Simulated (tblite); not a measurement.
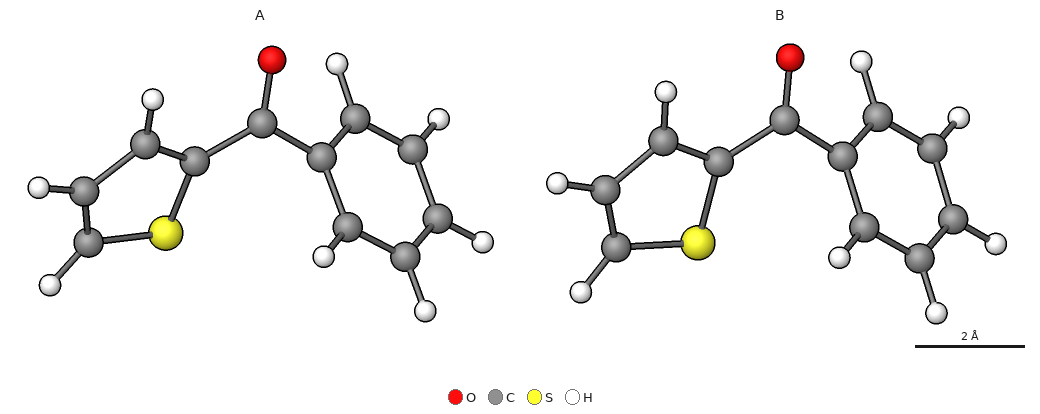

Two geometries of C$_{11}$H$_{8}$OS, drawn at one scale. One is the start of a relaxation, the other its converged end. The picture is a ball-and-stick view, seen at a tilt.

Theory: GFN2-xTB geometry optimisation, gas phase (tblite). 

### Which one is relaxed?

Structure B is the relaxed one. The energy falls by 4.02 kcal/mol in 93 geometry steps. The largest move after the best rigid fit is that of the S atom, 0.35 Å. By element the largest moves are S 0.35 Å, H 0.28 Å, C 0.18 Å, O 0.09 Å. Some distances before and after: C–S 1.707 → 1.737 Å, C–O 1.242 → 1.217 Å, C–C 1.427 → 1.403 Å, C–C 1.414 → 1.392 Å. Among the angles between lasting bonds that change: O–C–C 116.8° → 121.9°, C–C–C 122.1° → 117.2°. Cost: 23 s on 2 threads of Intel(R) Xeon(R) Processor @ 2.50GHz (shared host).
